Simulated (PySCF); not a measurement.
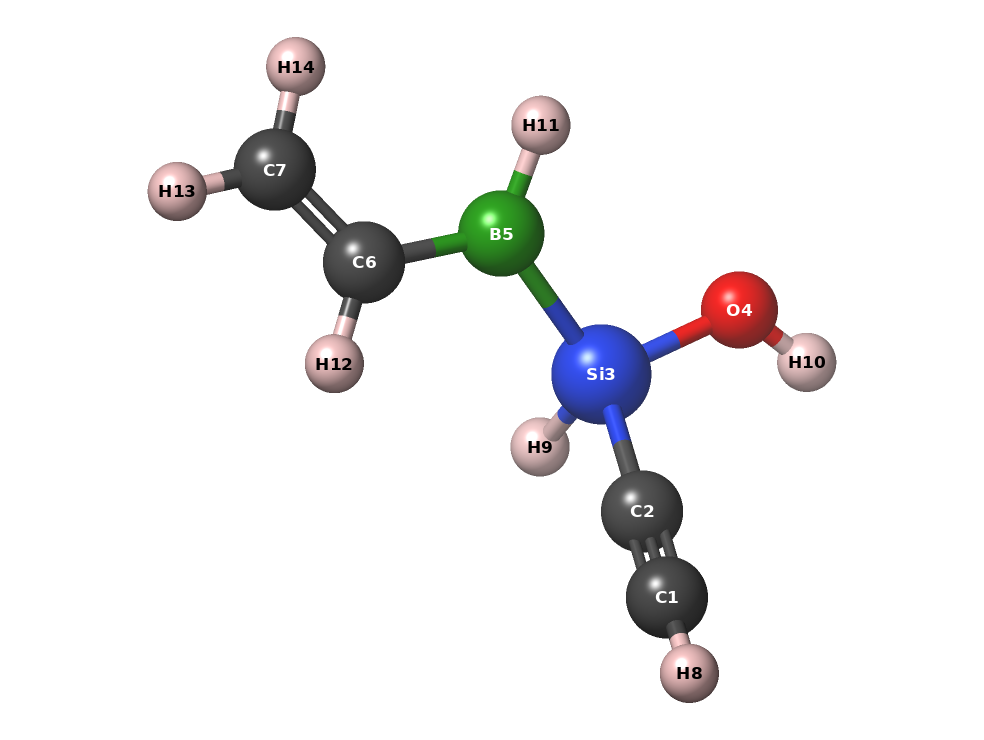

The computed structure is the end point of a GFN2-xTB optimisation. No frequency run is at hand to confirm it as a minimum. Properties computed with B3LYP/pcJ-1 indirect spin-spin coupling, non-relativistic, gas phase (PySCF 2.14.0). Isotopes: 11B, 13C, 1H, 17O, 29Si.

Give the spin–spin coupling constants of these pairs, with the number of bonds between them: C2/Si3, Si3/B5, C1/Si3, C2/B5, Si3/H10, O4/B5, B5/C7, B5/H9, C1/B5, Si3/H12, B5/H13.

```
    pair  bonds apart  J (Hz)
 C2, Si3            1   −70.6
 Si3, B5            1  −121.1
 C1, Si3            2   −15.4
  C2, B5            2     6.2
Si3, H10            2     2.5
  O4, B5            2   −11.8
  B5, C7            2     3.4
  B5, H9            2    13.1
  C1, B5            3     1.8
Si3, H12            3    −5.3
 B5, H13            3    10.3
```

The geometry is semi-empirical. Around B, Si such bond lengths and angles can be off by a tenth of an ångström or more and by several degrees, and values that hang on the shape move with them.

Timing: the B3LYP/pcJ-1 indirect spin-spin coupling run behind this (14 atoms in its input) took 1.9 min of wall time on one thread of Arm Neoverse N1, with a peak memory of 1 GiB. The host was shared, so the time is rough.
